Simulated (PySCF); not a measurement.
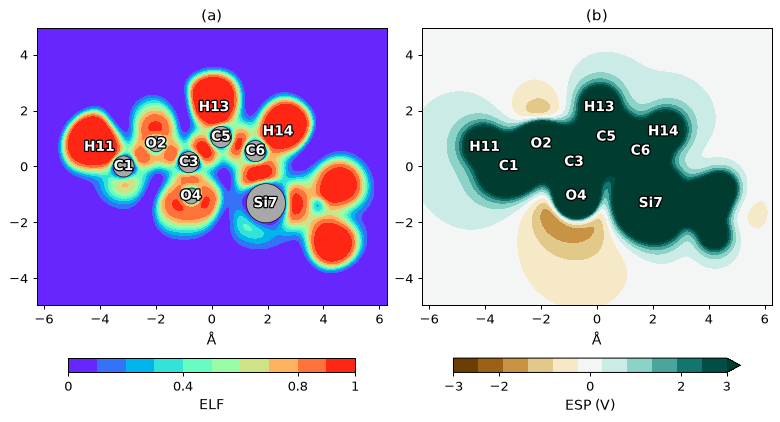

Figure 1: C6H12O2Si. (a) ELF; (b) molecular electrostatic potential on the plane of atoms C1, O2 and C3. Grey discs cover the atomic cores in the ELF map.

Geometry: GFN2-xTB.

Level of theory: PBE0/pcSseg-1, SCF density, gas phase, non-relativistic (PySCF 2.14.0).

Input

```
{"job": {"kind": "nmr", "xc": "PBE0", "basis": "pcSseg-1"}, "charge": 0, "multiplicity": 1}
C      3.703529     0.210203     1.064811
O      2.924148     0.794012     0.031873
C      1.640665     0.416350    -0.023406
O      1.145105    -0.361711     0.762563
C      0.918842     1.043435    -1.129738
C     -0.355399     0.727217    -1.344630
Si    -1.331358    -0.507935    -0.277045
C     -2.965958    -0.716769    -1.245477
C     -1.777286     0.269425     1.402431
H      3.747594    -0.873472     0.936372
H      4.696131     0.645605     0.982325
H      3.267702     0.429228     2.041982
H      1.487525     1.741545    -1.728271
H     -0.862599     1.202750    -2.173659
H     -0.702053    -1.828099    -0.207135
H     -3.472370     0.231735    -1.400124
H     -2.800189    -1.160291    -2.222815
H     -3.652875    -1.363840    -0.709665
H     -2.237207     1.246518     1.277318
H     -2.483075    -0.360243     1.935060
H     -0.899793     0.385983     2.026759
```

Launched as:

```sh
OMP_NUM_THREADS=1 python probes_run.py task.json out
```

**Interpret the plot.**

- The section cuts through C, O, Si and H sites.
- C–O (1.21 Å): the ELF peaks at about 0.85 between the atoms (a multiple bond).
- C–C (1.33 Å): the ELF peaks at about 0.95 between the atoms; a short, multiple covalent bond.
- C–Si (1.90 Å): the ELF peaks at about 1 between the atoms; a shared electron pair.
- C–H (1.08 Å): the ELF climbs to about 1 towards the hydrogen, as it does in any bond to H: a covalent bond by its length.
- C–O (1.34 Å): the ELF peaks at about 0.90 between the atoms: a polar covalent bond.
- The ELF also peaks beside O4 and O2, away from the bonds: lone-pair regions.
- Outside the dense part of the molecule the potential is most negative (−1.8 V) near O4.

Run time: the PBE0/pcSseg-1 NMR shielding run behind this (21 atoms in its input) took 2.4 min (wall time) on one thread of Intel Xeon at 2.5 GHz, with a peak memory of 0.98 GiB. The host was shared with other jobs, which can slow a run.
